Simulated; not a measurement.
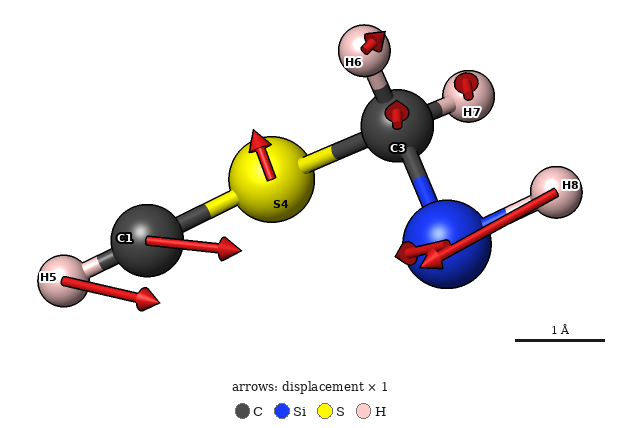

This is a relaxation of C2H4SSi. The starting structure is drawn; red arrows show the displacements, at their true length. The two geometries are superimposed by the best rigid fit.

The picture is a ball-and-stick view, seen at a tilt.

It is one of the separated reactants of a reaction.

The calculation used an electronic-structure code, RKS PBE-D4/def2-SVP. Settings: force threshold 0.03 eV/Å; at most 250 steps.

Q: What did the optimiser do to the structure, and how much energy did it gain?

A: An H atom moves most after the best rigid fit: 1.84 Å. By element the largest moves are H 1.84 Å, C 1.20 Å, Si 0.89 Å, S 0.62 Å. Among the contacts that change: C–Si 3.797 → 1.802 Å, S–Si 3.019 → 2.681 Å, C–Si 1.809 → 1.954 Å, C–S 1.635 → 1.742 Å. New bonds form, among them: C–Si (3.80 → 1.80 Å). Bond angles that change, for instance: C–S–C 128.9° → 86.9°, S–C–H 151.1° → 120.0°, C–Si–H 96.6° → 118.7°. Groups turn about C–Si by about 65°, C–S by about 35°. Over 19 accepted moves (20 points after the start) the energy falls by 417.8 kJ/mol. The largest force component goes from 3.5 to 0.0058 eV/Å. The line search rejected the trial step at point 16 of the run. Cost: 30 s on 2 threads of Arm Neoverse V1, on a shared host.
